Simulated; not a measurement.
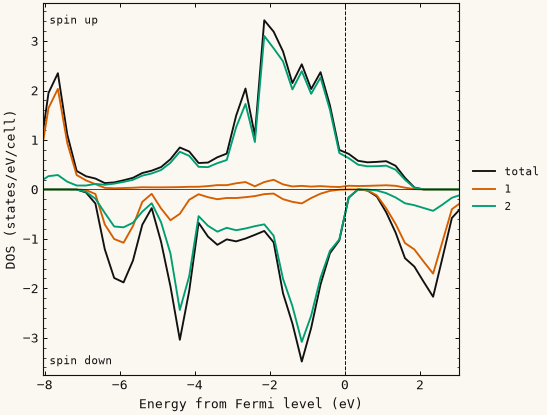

Density of states. Energies are counted from the Fermi level. The partial curves are projected on Löwdin-orthogonalised atomic shells. Spin-down states are drawn negative.

System: SrCoO₃, space group Pm-3m, 5 atoms in the cell, a structure borrowed from another compound; a = 3.77 Å, b = 3.77 Å, c = 3.77 Å, α = 90.00°, β = 90.00°, γ = 90.00°.

Computed with an electronic-structure code: DFT with r2SCAN, PAW plane waves, Ueff = 6.2 eV on Co d, spin-polarised, 6×6×6 k mesh, 500 eV cutoff, Fermi-Dirac smearing of 0.1 eV.

The numbered curves are projections. Which is which? The candidates: Co, O.

Answer. 1 is Co; 2 is O.

Metal or insulator, and how many states lie at the Fermi level?

Answer. It is a metal. The density of states at the Fermi level isn't well fixed here: it changes fast, and within 0.3 eV it runs from 0.64 to 2.5 per eV and cell.

This magnetic state lies 10 meV an atom above the lowest one found. The structure was built from a prototype or by substitution, so it need not be a known phase. The cell is at 14 GPa in this functional.

The run behind this (5 atoms in its input) took 2.7 min of wall time on one thread of AMD EPYC 7R43 (Zen 3), with a peak memory of 0.85 GiB. Launch command: `dft run input.yaml --threads 1 --pin off --max-ram 2560MiB --backend cpu --events-out ev --progress --plain --runs-dir out`. The host was shared with other jobs. The program was a development build.
